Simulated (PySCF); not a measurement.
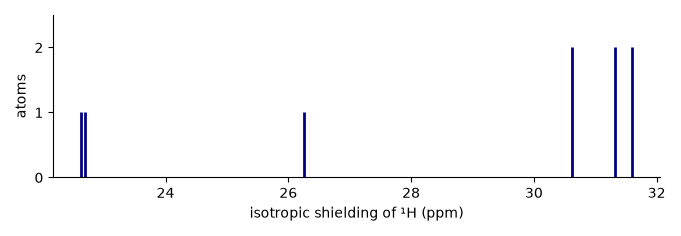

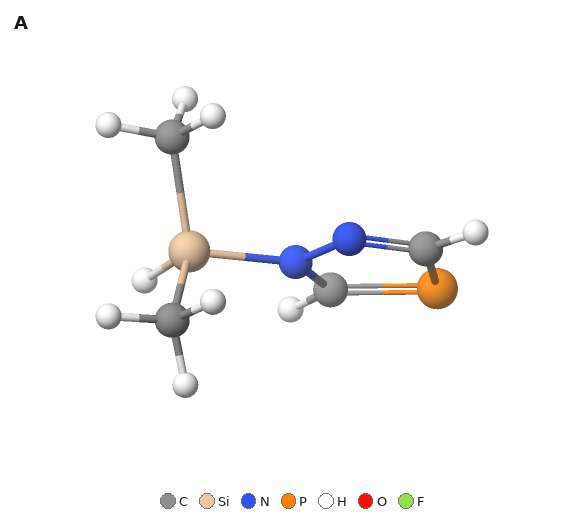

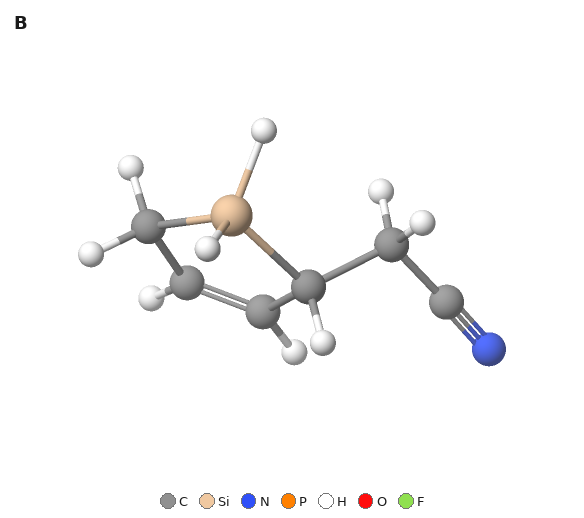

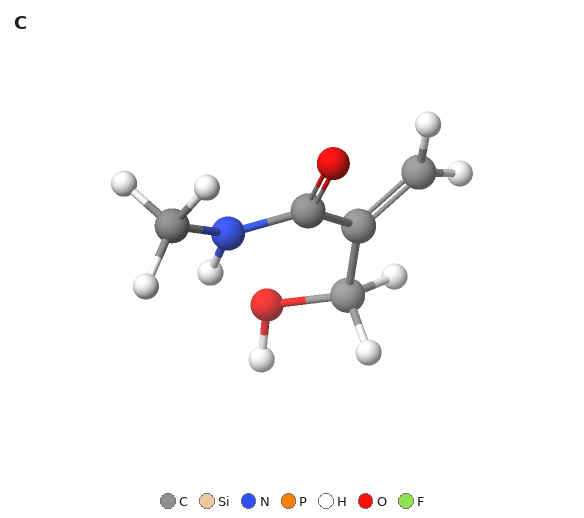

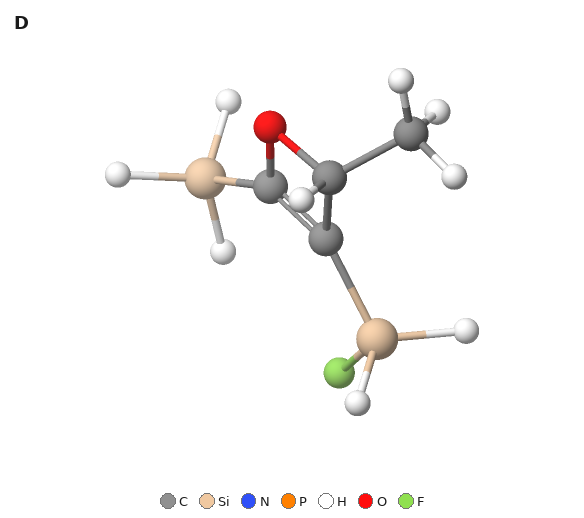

The sticks are computed shieldings of one of the molecules, for one fixed geometry (GFN2-xTB) with near-equal lines merged to their mean. Low shielding means a high chemical shift. Method: GIAO PBE0/pcSseg-1 NMR shielding, non-relativistic, gas phase (PySCF 2.14.0).

Match the spectrum to a structure.

A, `C[SiH](C)n1cpcn1`. Its 9 H atoms give lines at 22.62, 22.69, 26.26, 30.63 (2 atoms), 31.33 (2 atoms), 31.60 (2 atoms) ppm.

The geometry is semi-empirical. Around P, Si such bond lengths and angles can be off by a tenth of an ångström or more and by several degrees, and values that hang on the shape move with them.

Cost: 4 timed runs behind this (PBE0/pcSseg-1 NMR shielding; inputs of 17 atoms) took 12 to 40 s of wall time each, on one thread of various AMD EPYC, Arm Neoverse and Intel Xeon processors. The hosts were shared with other jobs.
